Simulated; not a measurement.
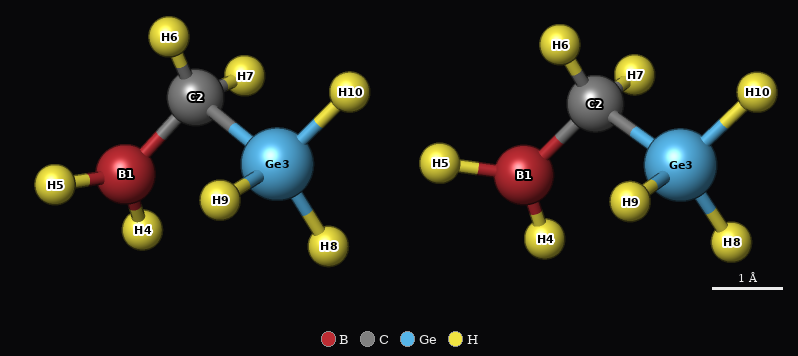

Two geometries of CH7BGe (coarse preliminary run), drawn at one scale. One is the start of a relaxation, the other its converged end. A ball-and-stick model, seen at a tilt.

Computed with an electronic-structure code, RKS PBE-D4/def2-SVP. Settings: force threshold 0.03 eV/Å; at most 200 steps.

Question: Which geometry has the lower energy?

Answer: The left one is the relaxed one. The start comes from a force field. The atom that moves furthest after the best rigid fit is H5 (0.59 Å). By element the largest moves are H 0.59 Å, C 0.14 Å, Ge 0.06 Å, B 0.04 Å. Near-neighbour distances that change, for instance: B1–H4 1.120 → 1.220 Å, C2–Ge3 1.933 → 2.012 Å, Ge3–H10 1.596 → 1.551 Å, Ge3–H8 1.507 → 1.549 Å. Among the angles between lasting bonds that change: B1–C2–Ge3 108.8° → 101.1°, B1–C2–H7 109.5° → 117.1°, B1–C2–H6 110.8° → 117.2°. Among other motions, groups turn about B1–C2 by about 30°. Over 6 geometry steps the energy falls by 0.325 eV. Largest force component: 2.6 eV/Å at the start, 0.011 eV/Å at the end. The run took 9.5 s on 2 threads of Arm Neoverse V2 (shared host).
